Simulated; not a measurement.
# Ionic liquid ethylpyridinium Br- with water at 450 K: density of states

Ionic liquid ethylpyridinium Br- with water at 450 K. The cell, 195 atoms, is a snapshot of molecular dynamics with a classical force field. Calculated with the PBE functional (a plane-wave cutoff of 420 eV and the Γ point alone). The curves show what each element contributes.

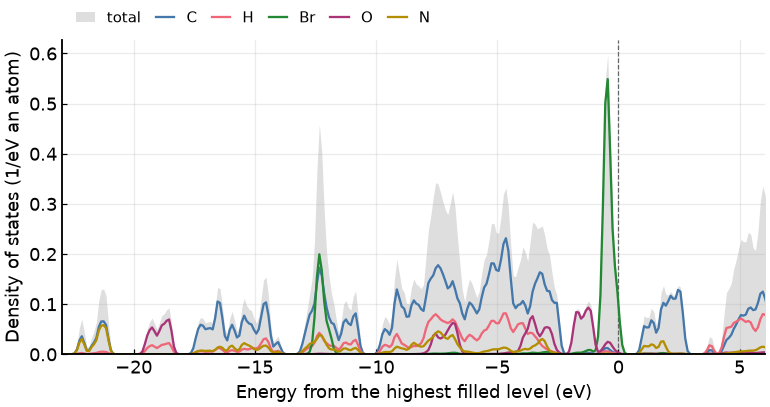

The gap between the highest filled and the lowest empty level is 1.1 eV. Only the Γ point was run; other k-points may narrow this a little. The uppermost 1.5 eV of filled states are mostly Br p (about 80 %), then O p (15 %). In the first eV above the gap, C p has the largest share (about 75 %). Above the gap the curves fall short of the total, since atomic orbitals describe the empty states only in part. Gaps from PBE are as a rule too small. Another cell of the same composition would give somewhat different levels, above all at the edges of the gap, where single levels can stand apart from the rest.

Cost of the run (SCF and DOS, PBE+D3(BJ), H106C63Br9N9O8, 195 atoms, k-mesh 1×1×1, cutoff 420 eV): 17 s of wall time on 8 threads of Intel Xeon Platinum 8488C (Sapphire Rapids), shared host.
